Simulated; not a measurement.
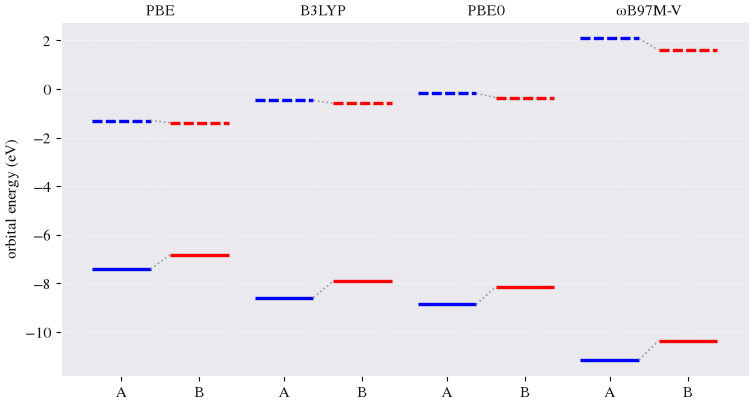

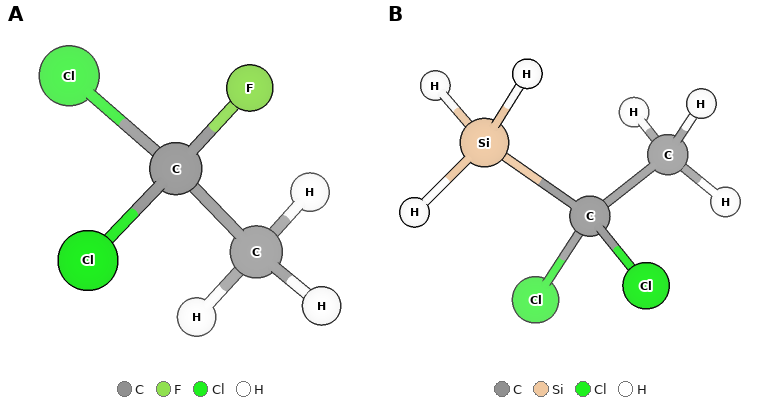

One change: A, C₂H₃Cl₂F (SMILES CC(F)(Cl)Cl), becomes B, C₂H₆Cl₂Si (SMILES CC([SiH3])(Cl)Cl). F on C is replaced by SiH₃. HOMO (solid) and LUMO (dashed) computed in def2-TZVPP at PBE0-D4/def2-TZVP geometries, both minima by their frequencies, gas phase. Empty levels above zero depend strongly on the basis.

> What does the change do to HOMO and LUMO?

PBE: the HOMO rises by 0.58 eV, the LUMO falls by 0.09 eV, and the separation goes from 6.11 to 5.44 eV. B3LYP: the HOMO rises by 0.67 eV, the LUMO falls by 0.11 eV, and the separation goes from 8.12 to 7.34 eV. PBE0: the HOMO rises by 0.73 eV, the LUMO falls by 0.17 eV, and the separation goes from 8.68 to 7.78 eV. ωB97M-V: the HOMO rises by 0.78 eV, the LUMO falls by 0.48 eV, and the separation goes from 13.22 to 11.96 eV.

> Do the functionals agree on the effect?

They agree on the direction for both levels; the HOMO shift lies between 0.58 and 0.78 eV and the LUMO shift between −0.48 and −0.09 eV, while the separations themselves differ by up to 7.1 eV between functionals.
